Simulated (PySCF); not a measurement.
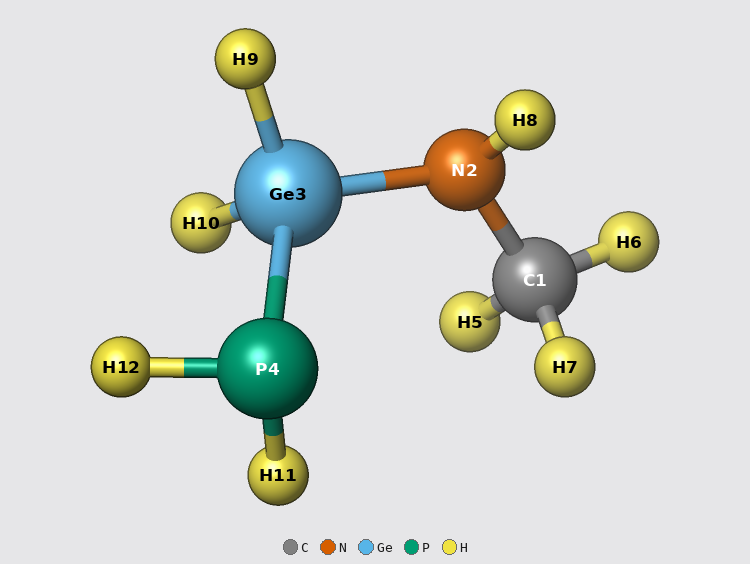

The computed structure is the end point of a PBE0-D3(BJ)/def2-SVP optimisation. No frequency run is at hand to confirm it as a minimum. Level of theory: delta-SCF UKS SCAN, pcX-1 on the ionised atom, pcseg-1 elsewhere, spin-free X2C (PySCF 2.14.0).

Give the core-electron binding energies (to vacuum; p and d levels without spin–orbit splitting) of C1 1s, N2 1s, P4 1s, P4 2p.

```csv
atom,level,binding energy (eV)
C1,1s,291.6
N2,1s,404.3
P4,1s,2149.6
P4,2p,136.4
```

The PySCF run behind this (12 atoms in its input) took 9.3 s (wall time) on one thread of AMD EPYC 9R45, with a peak memory of 0.5 GiB. The host was shared with other jobs, which can slow a run.
